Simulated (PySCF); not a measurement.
# CoN₅H₁₅ (+3): ligand-field states, spin distribution

Wanted: ligand-field states, spin distribution for CoN₅H₁₅ (+3).

Programs: PySCF 2.14.0, with routines of our own; each step states its level. All values are computed. Atoms count from 0.

## 1. The starting structure

21 atoms, charge 3, states of the metal's open shell are computed; geometry from: model start, shaken.

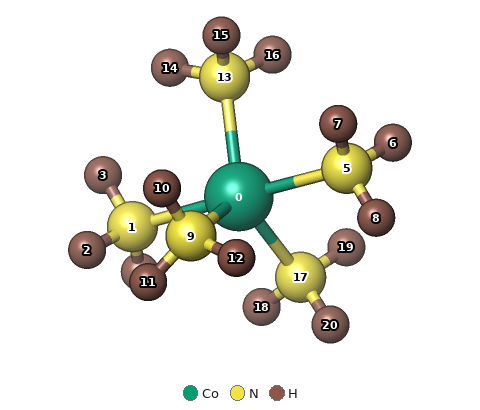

The starting geometry (cobalt teal, nitrogen yellow, hydrogen brown); sticks join atoms by distance alone.

## 2. Geometry optimisation at PBE0-D3(BJ)/def2-SVP

The job: settings as JSON, then the geometry in Å.

```
{"job": {"xc": "PBE0", "basis": "def2-SVP", "d3": "d3bj", "grid": 1, "maxiter": 45, "solvent": "water", "kind": "geom"}, "charge": 3, "metal": "Co", "open_shell": "d6"}
Co     0.000020     0.004480    -0.004110
N     -0.013360    -0.006820     1.965130
H      0.943260     0.020100     2.362950
H     -0.480490     0.823450     2.375690
H     -0.469600    -0.830060     2.369900
N      0.010430    -0.020160    -1.986860
H     -0.970880    -0.019340    -2.397960
H      0.467650     0.797090    -2.366270
H      0.473530    -0.818910    -2.408090
N      1.971920    -0.000730     0.001700
H      2.347380     0.935190    -0.014680
H      2.358200    -0.455270     0.803990
H      2.369850    -0.457910    -0.824860
N     -0.991680     1.716390     0.000960
H     -1.203540     2.053910     0.962740
H     -0.501610     2.473720    -0.469390
H     -1.901560     1.674730    -0.459750
N     -1.007990    -1.713610     0.008650
H     -1.188000    -2.042530     0.941360
H     -1.881930    -1.623140    -0.481310
H     -0.475350    -2.467770    -0.469270
```

The run is started by

```sh
$ OMP_NUM_THREADS=1 python lf_run.py task.json out
```

The driver reads the jobs from task.json and runs them one after another.

What it wrote:

```text
step   0  E = -1664.27203841  max force = 0.037083
step   1  E = -1664.28634455  max force = 0.008214
step   2  E = -1664.28725739  max force = 0.004038
step   3  E = -1664.28772394  max force = 0.001890
step   4  E = -1664.28794003  max force = 0.002313
step   5  E = -1664.28816880  max force = 0.003254
step   6  E = -1664.28836267  max force = 0.002440
step   7  E = -1664.28857278  max force = 0.002307
step   8  E = -1664.28868523  max force = 0.001971
step   9  E = -1664.28886748  max force = 0.001769
step  10  E = -1664.28899231  max force = 0.002061
step  11  E = -1664.28913667  max force = 0.002432
step  12  E = -1664.28930382  max force = 0.003285
step  13  E = -1664.28948075  max force = 0.003033
step  14  E = -1664.28992208  max force = 0.003481
step  15  E = -1664.29020255  max force = 0.005074
step  16  E = -1664.29049246  max force = 0.004194
step  17  E = -1664.29088134  max force = 0.003688
step  18  E = -1664.29116636  max force = 0.001976
step  19  E = -1664.29150364  max force = 0.002935
step  20  E = -1664.29170738  max force = 0.002572
step  21  E = -1664.29181883  max force = 0.001702
step  22  E = -1664.29187880  max force = 0.000909
step  23  E = -1664.29194312  max force = 0.001087
step  24  E = -1664.29201059  max force = 0.001669
step  25  E = -1664.29208795  max force = 0.001666
step  26  E = -1664.29214913  max force = 0.001676
step  27  E = -1664.29219229  max force = 0.001029
step  28  E = -1664.29223737  max force = 0.001088
step  29  E = -1664.29225709  max force = 0.000762
step  30  E = -1664.29226698  max force = 0.000591
step  31  E = -1664.29227562  max force = 0.000421
optimisation converged
```

Wall time 16 min (1 thread of AMD EPYC 9R45, shared host); peak memory 1.7 GiB.

The steps of the relaxation:

| step | energy from step 0 (eV) | largest force component (eV/Å) |
| --- | --- | --- |
| 0 | 0.0000 | 1.9069 |
| 1 | -0.3893 | 0.4224 |
| 2 | -0.4141 | 0.2076 |
| 3 | -0.4268 | 0.0972 |
| 4 | -0.4327 | 0.1189 |
| 5 | -0.4389 | 0.1673 |
| 6 | -0.4442 | 0.1255 |
| 7 | -0.4499 | 0.1186 |
| 8 | -0.4530 | 0.1014 |
| 9 | -0.4579 | 0.0910 |
| 10 | -0.4613 | 0.1060 |
| 11 | -0.4653 | 0.1251 |
| 12 | -0.4698 | 0.1689 |
| 13 | -0.4746 | 0.1560 |
| 14 | -0.4866 | 0.1790 |
| 15 | -0.4943 | 0.2609 |
| 16 | -0.5022 | 0.2157 |
| 17 | -0.5127 | 0.1896 |
| 18 | -0.5205 | 0.1016 |
| 19 | -0.5297 | 0.1509 |
| 20 | -0.5352 | 0.1323 |
| 21 | -0.5383 | 0.0875 |
| 22 | -0.5399 | 0.0467 |
| 23 | -0.5416 | 0.0559 |
| 24 | -0.5435 | 0.0858 |
| 25 | -0.5456 | 0.0857 |
| 26 | -0.5472 | 0.0862 |
| 27 | -0.5484 | 0.0529 |
| 28 | -0.5496 | 0.0559 |
| 29 | -0.5502 | 0.0392 |
| 30 | -0.5504 | 0.0304 |
| 31 | -0.5507 | 0.0216 |

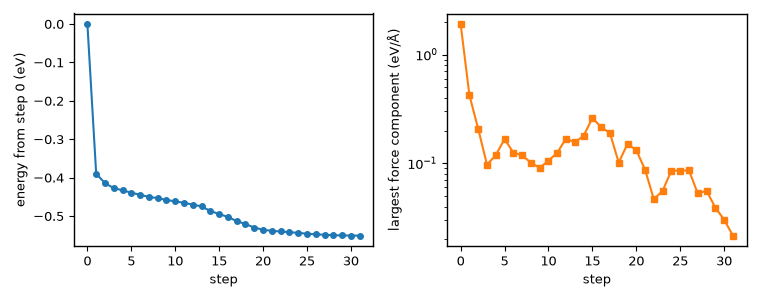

Energy and largest force along the relaxation.

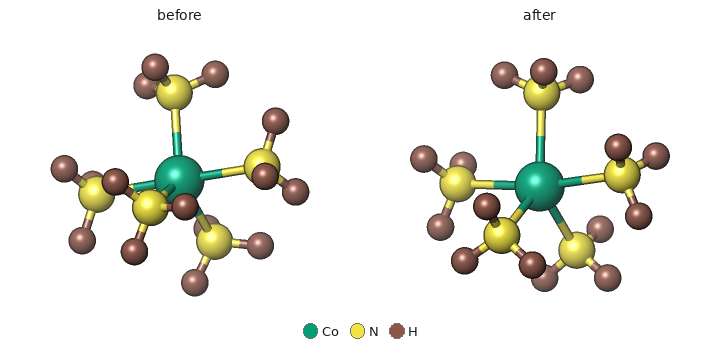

Before and after, at one scale.

Close pairs (by a distance rule), those that changed most:

| bond | before (Å) | after (Å) | change (Å) |
| --- | --- | --- | --- |
| Co0–N1 | 1.969 | 2.092 | +0.122 |
| Co0–N5 | 1.983 | 2.088 | +0.106 |
| Co0–N9 | 1.972 | 2.048 | +0.077 |
| N5–H6 | 1.064 | 1.025 | -0.039 |
| Co0–N13 | 1.978 | 2.017 | +0.039 |
| Co0–N17 | 1.992 | 2.021 | +0.029 |
| N9–H11 | 1.000 | 1.027 | +0.027 |
| N17–H18 | 1.005 | 1.025 | +0.020 |

The final coordinates are the input of the step that follows.

```
                         at the end point                value
rotational constants (GHz, main isotopes)  2.142, 1.935, 1.682
                                     ⟨S²⟩                6.006
```

## 3. Ligand-field states: state-averaged CASSCF in water

The job: settings as JSON, then the geometry in Å.

```
{"job": {"kind": "lf", "basis": {"metal": "x2c-TZVPall", "ligand": "x2c-SVPall"}, "nevpt": true, "solvent": "water"}, "charge": 3, "metal": "Co", "open_shell": "d6"}
Co     0.000000     0.000000     0.000000
N     -0.070824     0.147763     2.085088
H     -1.023499     0.175096     2.460413
H      0.386838    -0.658450     2.522527
H      0.412477     0.978849     2.439362
N     -0.065042     0.136614    -2.082998
H      0.414358    -0.658181    -2.517887
H     -1.018629     0.135480    -2.457795
H      0.394471     0.978873    -2.442581
N     -1.025235     1.773316     0.023725
H     -1.901917     1.679578     0.549269
H     -0.472676     2.502688     0.489123
H     -1.265495     2.123484    -0.908249
N     -0.763140    -1.867322     0.011167
H     -0.390759    -2.438400     0.777108
H     -1.781990    -1.831473     0.136605
H     -0.587918    -2.377301    -0.860536
N      2.002213    -0.274438     0.011801
H      2.319874    -0.836254     0.808460
H      2.347992    -0.732199    -0.837440
H      2.481848     0.631364     0.076850
```

Method: state-averaged CASSCF of the metal d shell, SC-NEVPT2 on the averaged canonical orbitals, state-interaction spin-orbit coupling.

What it wrote:

```text
basis functions 193, electrons 74, active (6e, 5o)
stage 1: DIIS on the effective Fock matrix, level shift 0.30
cycle   1  E = -1671.0694005596  dE = -1.671e+03  max|g| = 6.279e-01
cycle   2  E = -1671.3599680206  dE = -2.906e-01  max|g| = 1.290e+00
cycle   3  E = -1671.8005403819  dE = -4.406e-01  max|g| = 6.201e-01
cycle   4  E = -1671.7384232608  dE =  6.212e-02  max|g| = 5.394e-01
cycle   5  E = -1671.9640446987  dE = -2.256e-01  max|g| = 3.838e-01
cycle   6  E = -1672.0500302127  dE = -8.599e-02  max|g| = 1.602e-01
cycle   7  E = -1672.1205349883  dE = -7.050e-02  max|g| = 1.430e-01
cycle   8  E = -1672.2101006301  dE = -8.957e-02  max|g| = 1.467e-01
cycle   9  E = -1672.2988120363  dE = -8.871e-02  max|g| = 1.036e-01
cycle  10  E = -1672.3277061514  dE = -2.889e-02  max|g| = 1.215e-01
cycle  11  E = -1672.2860258729  dE =  4.168e-02  max|g| = 1.631e-01
cycle  12  E = -1672.1858968449  dE =  1.001e-01  max|g| = 3.012e-01
cycle  13  E = -1671.9248643344  dE =  2.610e-01  max|g| = 4.839e-01
cycle  14  E = -1671.6746482915  dE =  2.502e-01  max|g| = 6.600e-01
cycle  15  E = -1671.4875850560  dE =  1.871e-01  max|g| = 7.858e-01
stage 2: quasi-Newton rotations from the point of smallest gradient
cycle  17  E = -1672.3385082258  dE = -3.970e-02  max|g| = 9.530e-02
cycle  18  E = -1672.3465340428  dE = -8.026e-03  max|g| = 6.210e-02
cycle  19  E = -1672.3510690432  dE = -4.535e-03  max|g| = 6.289e-03
cycle  20  E = -1672.3511706522  dE = -1.016e-04  max|g| = 2.245e-03
cycle  21  E = -1672.3511836063  dE = -1.295e-05  max|g| = 8.475e-04
cycle  22  E = -1672.3511848910  dE = -1.285e-06  max|g| = 2.604e-04
cycle  23  E = -1672.3511849910  dE = -1.000e-07  max|g| = 7.173e-05
cycle  24  E = -1672.3511850001  dE = -9.036e-09  max|g| = 2.229e-05
cycle  25  E = -1672.3511850006  dE = -5.305e-10  max|g| = 6.065e-06
converged average energy = -1672.3511850006

 mult deg   label        CASSCF/cm-1   NEVPT2/cm-1
   3   1   3H                  0.0           0.0
   5   1   5D             -10206.4        1993.7
   5   1   5D              -8950.0        3308.6
   1   1   1G               8788.4        5882.2
   5   1   5D              -7918.0        6771.6
   3   1   3H               3819.5        7369.8
   3   1   3F               5383.7        9359.4
   1   1   1I              10500.1       10206.2
   5   1   5D              -4753.8       11893.1
   3   1   3H               7592.9       14004.3
   3   1   3H               7304.0       14067.5
   1   1   1G              14921.9       17108.2
   3   1   3H              11251.5       20688.3
   1   1   1I              16504.4       20855.4
   3   1   3H              11682.5       21291.1
   3   1   3H              12478.4       21683.2
   1   1   1G              17376.0       21978.6
   3   1   3F              14733.7       24223.3
   5   1   5D               4288.9       24881.5
   3   1   3P              16451.4       26333.6
   3   1   3G              16792.2       26791.9
   1   1   1I              19870.1       26957.6
   3   1   3H              15824.7       27199.3
   3   1   3G              16719.7       27959.2
   3   1   3G              18167.9       28375.9
   1   1   1I              21372.5       29367.6
   3   1   3H              17735.4       30167.8
   1   1   1I              22572.3       30516.1
   3   1   3F              20602.8       31251.0
   3   1   3F              19507.9       31549.0
   1   1   1I              22971.9       32784.2
   3   1   3D              25033.8       32969.0
   3   1   3G              20224.2       33121.5
   3   1   3H              19780.1       33479.0
   1   1   1I              24090.2       34264.4
   3   1   3D              25536.0       34577.5
   3   1   3H              21250.6       35078.5
   3   1   3F              23487.6       35604.7
   3   1   3P              23907.1       36999.4
   3   1   3F              24281.8       37840.7
   1   1   1I              26778.8       37917.8
   1   1   1G              29437.1       38258.8
   1   1   1D              30559.4       38374.8
   3   1   3G              26355.0       40423.0
   1   1   1I              29568.0       41490.5
   1   1   1G              31520.8       43273.0
   1   1   1G              30625.7       43394.2
   1   1   1F              34903.8       43721.7
   1   1   1G              34205.4       44991.6
   1   1   1I              34153.0       45599.5
   1   1   1G              36377.0       45711.3
   1   1   1G              32544.2       46005.7
   3   1   3G              30673.4       47250.4
   1   1   1D              37418.9       47803.9
   3   1   3G              30244.4       47925.5
   3   1   3D              34878.8       48564.3
   1   1   1G              37337.5       48902.1
   3   1   3D              34584.2       49375.1
   3   1   3H              31442.9       50301.3
   1   1   1D              40749.0       51240.1

spin-orbit levels / cm-1
      0.00  x1  3H 0.94 5D 0.04
     62.67  x1  3H 0.94 5D 0.05
     89.93  x1  3H 0.95 5D 0.04
   2186.74  x1  5D 0.98
   2187.95  x1  5D 0.98
   2221.79  x1  5D 0.91 5D 0.07
   2241.21  x1  5D 0.94 3H 0.03
   2250.09  x1  5D 0.91 5D 0.04 3H 0.04
   3515.42  x1  5D 0.99
   3535.52  x1  5D 0.98
   3575.33  x1  5D 0.96
   3663.38  x1  5D 0.92 5D 0.06
   3666.57  x1  5D 0.92 5D 0.05
   5844.14  x1  1G 0.77 3H 0.13 5D 0.06
   6533.70  x1  5D 0.67 3H 0.27 3F 0.04
   6691.31  x1  5D 0.69 1G 0.16 3H 0.13
   6723.09  x1  5D 0.74 3H 0.25
   6942.49  x1  5D 0.97
   6963.08  x1  5D 0.97
   7794.96  x1  3H 0.65 5D 0.30
   7921.61  x1  3H 0.75 5D 0.25
   8035.32  x1  3H 0.69 5D 0.24 1G 0.05
   9541.77  x1  3F 0.80 1I 0.10 3H 0.06
   9644.77  x1  3F 0.97
   9731.61  x1  3F 0.91
  10592.93  x1  1I 0.86 3F 0.12
  12054.64  x1  5D 0.94 3H 0.04
  12058.58  x1  5D 0.96 3H 0.04
  12063.48  x1  5D 0.92
  12091.37  x1  5D 0.95 3H 0.03
```

Wall time 12 s (1 thread of AMD EPYC 9R45, shared host); peak memory 0.93 GiB.

In short:

| quantity | value |
| --- | --- |
| spin-orbit constant ζ | 537 cm⁻¹ |

Powder susceptibility:

```
T (K)  χT (cm³ K/mol)  μ(eff)
    2           0.046    0.61
    5           0.115    0.96
   10           0.230    1.36
   20           0.456    1.91
   30           0.653    2.29
   50           0.905    2.69
   75           1.042    2.89
  100           1.102    2.97
  150           1.152    3.04
  200           1.175    3.06
  250           1.190    3.08
  300           1.203    3.10
```

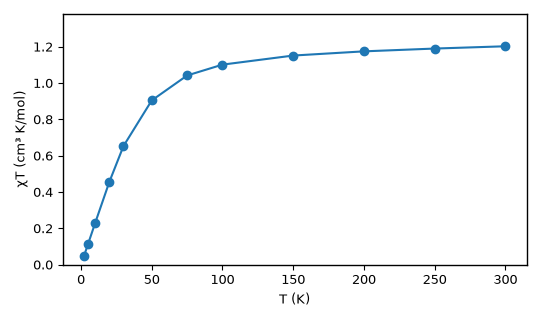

χT against temperature.

Orbitals, density, ELF and potential are computed afterwards from the orbital file.

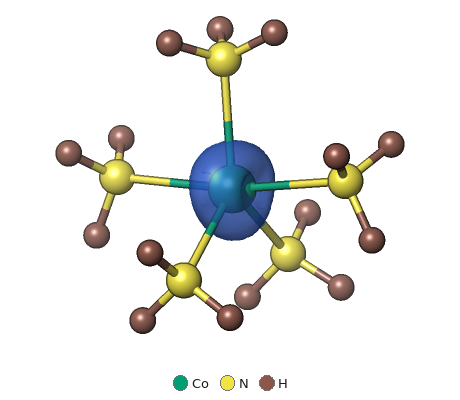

Spin density at ±0.2 e/Å³ (alpha excess blue, beta excess red).

In these pictures sticks join atoms by distance alone, so bonds to metals can be missing or extra.

## 4. Spin distribution: unrestricted DFT, spin states

The job, as its differences from that of step 3:

```diff
@@ -1,2 +1,2 @@
-{"job": {"kind": "lf", "basis": {"metal": "x2c-TZVPall", "ligand": "x2c-SVPall"}, "nevpt": true, "solvent": "water"}, "charge": 3, "metal": "Co", "open_shell": "d6"}
+{"job": {"kind": "spin", "xc": "BP86"}, "charge": 3, "metal": "Co", "open_shell": "d6"}
 Co     0.000000     0.000000     0.000000
```

With the program's defaults for keys left out, this is: unrestricted DFT energies of the spin multiplicities at one geometry, beside CASSCF and NEVPT2 of the metal shell.

What it wrote:

```text
multiplicity 5
final grid: 148832 points
cycle   1  E = -1674.6910142968  dE =  1.126e+00  |g| = 2.181e+00  |ddm| = 1.313e+00
cycle   2  E = -1654.2062133326  dE =  2.048e+01  |g| = 5.818e+00  |ddm| = 7.450e+00
cycle   3  E = -1673.8335999411  dE = -1.963e+01  |g| = 2.766e+00  |ddm| = 7.500e+00
cycle   4  E = -1673.5270537608  dE =  3.065e-01  |g| = 2.917e+00  |ddm| = 7.169e-01
cycle   5  E = -1673.7617680438  dE = -2.347e-01  |g| = 2.837e+00  |ddm| = 5.800e-01
cycle   6  E = -1674.1616483808  dE = -3.999e-01  |g| = 2.546e+00  |ddm| = 2.299e-01
cycle   7  E = -1675.6940510604  dE = -1.532e+00  |g| = 7.621e-01  |ddm| = 1.143e+00
cycle   8  E = -1675.8433015973  dE = -1.493e-01  |g| = 4.410e-01  |ddm| = 7.939e-01
cycle   9  E = -1675.9145452165  dE = -7.124e-02  |g| = 2.032e-01  |ddm| = 4.403e-01
cycle  10  E = -1675.9313734670  dE = -1.683e-02  |g| = 7.232e-02  |ddm| = 1.615e-01
cycle  11  E = -1675.9329064825  dE = -1.533e-03  |g| = 1.567e-02  |ddm| = 4.208e-02
cycle  12  E = -1675.9329245200  dE = -1.804e-05  |g| = 1.242e-02  |ddm| = 9.972e-03
cycle  13  E = -1675.9329646724  dE = -4.015e-05  |g| = 4.224e-03  |ddm| = 5.626e-03
cycle  14  E = -1675.9329697535  dE = -5.081e-06  |g| = 1.531e-03  |ddm| = 2.461e-03
cycle  15  E = -1675.9329706046  dE = -8.511e-07  |g| = 3.941e-04  |ddm| = 1.116e-03
converged SCF energy = -1675.9329706046
multiplicity 3
final grid: 148832 points
cycle   1  E = -1675.6143174134  dE =  2.184e-01  |g| = 1.168e+00  |ddm| = 1.001e+00
cycle   2  E = -1656.8617313914  dE =  1.875e+01  |g| = 4.908e+00  |ddm| = 7.171e+00
cycle   3  E = -1674.7121670748  dE = -1.785e+01  |g| = 2.284e+00  |ddm| = 7.234e+00
cycle   4  E = -1675.9673365940  dE = -1.255e+00  |g| = 1.225e-01  |ddm| = 8.884e-01
cycle   5  E = -1675.9481040718  dE =  1.923e-02  |g| = 2.897e-01  |ddm| = 2.142e-01
cycle   6  E = -1675.9627689623  dE = -1.466e-02  |g| = 2.015e-01  |ddm| = 1.169e-01
cycle   7  E = -1675.9695276578  dE = -6.759e-03  |g| = 1.200e-01  |ddm| = 4.874e-02
cycle   8  E = -1675.9728138185  dE = -3.286e-03  |g| = 5.053e-02  |ddm| = 4.317e-02
cycle   9  E = -1675.9735037448  dE = -6.899e-04  |g| = 1.251e-02  |ddm| = 3.011e-02
cycle  10  E = -1675.9735529517  dE = -4.921e-05  |g| = 8.496e-03  |ddm| = 1.125e-02
cycle  11  E = -1675.9735752292  dE = -2.228e-05  |g| = 1.951e-03  |ddm| = 4.469e-03
cycle  12  E = -1675.9735765144  dE = -1.285e-06  |g| = 3.386e-04  |ddm| = 1.239e-03
cycle  13  E = -1675.9735766065  dE = -9.214e-08  |g| = 1.439e-04  |ddm| = 6.763e-04
converged SCF energy = -1675.9735766065
multiplicity 1
final grid: 148832 points
cycle   1  E = -1675.5013082390  dE =  2.960e-01  |g| = 1.313e+00  |ddm| = 1.060e+00
cycle   2  E = -1656.2945307324  dE =  1.921e+01  |g| = 5.006e+00  |ddm| = 7.176e+00
cycle   3  E = -1674.6291936717  dE = -1.833e+01  |g| = 2.362e+00  |ddm| = 7.236e+00
cycle   4  E = -1675.7050177451  dE = -1.076e+00  |g| = 7.340e-01  |ddm| = 9.768e-01
cycle   5  E = -1675.9129462058  dE = -2.079e-01  |g| = 3.048e-01  |ddm| = 8.890e-01
cycle   6  E = -1675.9402670825  dE = -2.732e-02  |g| = 2.237e-01  |ddm| = 2.669e-01
cycle   7  E = -1675.9477584428  dE = -7.491e-03  |g| = 1.529e-01  |ddm| = 7.162e-02
cycle   8  E = -1675.9516473257  dE = -3.889e-03  |g| = 9.298e-02  |ddm| = 5.536e-02
cycle   9  E = -1675.9532043330  dE = -1.557e-03  |g| = 5.267e-02  |ddm| = 4.713e-02
cycle  10  E = -1675.9539443268  dE = -7.400e-04  |g| = 1.166e-02  |ddm| = 3.627e-02
cycle  11  E = -1675.9539952973  dE = -5.097e-05  |g| = 6.602e-03  |ddm| = 1.349e-02
cycle  12  E = -1675.9540090843  dE = -1.379e-05  |g| = 5.880e-04  |ddm| = 3.680e-03
cycle  13  E = -1675.9540092048  dE = -1.205e-07  |g| = 1.729e-04  |ddm| = 6.458e-04
converged SCF energy = -1675.9540092048
```

Run time: 43 s. Hardware: 1 thread of AMD EPYC 9R45, shared host; peak memory 1.2 GiB.

## 5. Spin distribution: unrestricted DFT, spin states

The job, as its differences from that of step 4:

```diff
@@ -1,2 +1,2 @@
-{"job": {"kind": "spin", "xc": "BP86"}, "charge": 3, "metal": "Co", "open_shell": "d6"}
+{"job": {"kind": "spin", "xc": "TPSSh"}, "charge": 3, "metal": "Co", "open_shell": "d6"}
 Co     0.000000     0.000000     0.000000
```

Level: unrestricted DFT energies of the spin multiplicities at one geometry, beside CASSCF and NEVPT2 of the metal shell.

What it wrote:

```text
multiplicity 5
final grid: 148832 points
cycle   1  E = -1675.6168322136  dE =  1.810e-02  |g| = 6.064e-01  |ddm| = 6.911e-01
cycle   2  E = -1674.8222245418  dE =  7.946e-01  |g| = 1.925e+00  |ddm| = 1.158e+00
cycle   3  E = -1675.7051990904  dE = -8.830e-01  |g| = 1.540e-01  |ddm| = 8.243e-01
cycle   4  E = -1675.7121134285  dE = -6.914e-03  |g| = 3.011e-02  |ddm| = 1.159e-01
cycle   5  E = -1675.7124182627  dE = -3.048e-04  |g| = 9.795e-03  |ddm| = 2.281e-02
cycle   6  E = -1675.7124545523  dE = -3.629e-05  |g| = 1.495e-03  |ddm| = 7.825e-03
cycle   7  E = -1675.7124561115  dE = -1.559e-06  |g| = 6.371e-04  |ddm| = 2.220e-03
cycle   8  E = -1675.7124562875  dE = -1.760e-07  |g| = 4.268e-04  |ddm| = 7.692e-04
converged SCF energy = -1675.7124562875
multiplicity 3
final grid: 148832 points
cycle   1  E = -1675.6796487045  dE = -3.786e-02  |g| = 4.621e-01  |ddm| = 6.823e-01
cycle   2  E = -1674.9082929326  dE =  7.714e-01  |g| = 1.830e+00  |ddm| = 1.024e+00
cycle   3  E = -1675.7329534619  dE = -8.247e-01  |g| = 1.542e-01  |ddm| = 7.359e-01
cycle   4  E = -1675.7402719285  dE = -7.318e-03  |g| = 2.187e-02  |ddm| = 1.072e-01
cycle   5  E = -1675.7404531618  dE = -1.812e-04  |g| = 1.309e-02  |ddm| = 1.867e-02
cycle   6  E = -1675.7405347814  dE = -8.162e-05  |g| = 2.465e-03  |ddm| = 1.166e-02
cycle   7  E = -1675.7405472622  dE = -1.248e-05  |g| = 2.741e-03  |ddm| = 7.620e-03
cycle   8  E = -1675.7405516130  dE = -4.351e-06  |g| = 6.618e-04  |ddm| = 3.414e-03
cycle   9  E = -1675.7405520057  dE = -3.928e-07  |g| = 2.496e-04  |ddm| = 1.364e-03
converged SCF energy = -1675.7405520057
multiplicity 1
final grid: 148832 points
cycle   1  E = -1675.6508956733  dE = -4.289e-02  |g| = 4.807e-01  |ddm| = 7.108e-01
cycle   2  E = -1674.6341400919  dE =  1.017e+00  |g| = 2.077e+00  |ddm| = 1.149e+00
cycle   3  E = -1675.7026287308  dE = -1.068e+00  |g| = 2.193e-01  |ddm| = 8.408e-01
cycle   4  E = -1675.7168863001  dE = -1.426e-02  |g| = 3.262e-02  |ddm| = 1.341e-01
cycle   5  E = -1675.7173182299  dE = -4.319e-04  |g| = 1.046e-02  |ddm| = 2.444e-02
cycle   6  E = -1675.7173493259  dE = -3.110e-05  |g| = 2.872e-03  |ddm| = 5.938e-03
cycle   7  E = -1675.7173515151  dE = -2.189e-06  |g| = 8.284e-04  |ddm| = 1.289e-03
cycle   8  E = -1675.7173516634  dE = -1.483e-07  |g| = 3.888e-04  |ddm| = 3.778e-04
converged SCF energy = -1675.7173516634
```

It took 59 s on 1 thread of AMD EPYC 9R45, shared host; peak memory 1.1 GiB.

(Continued in part 2 of 2.)
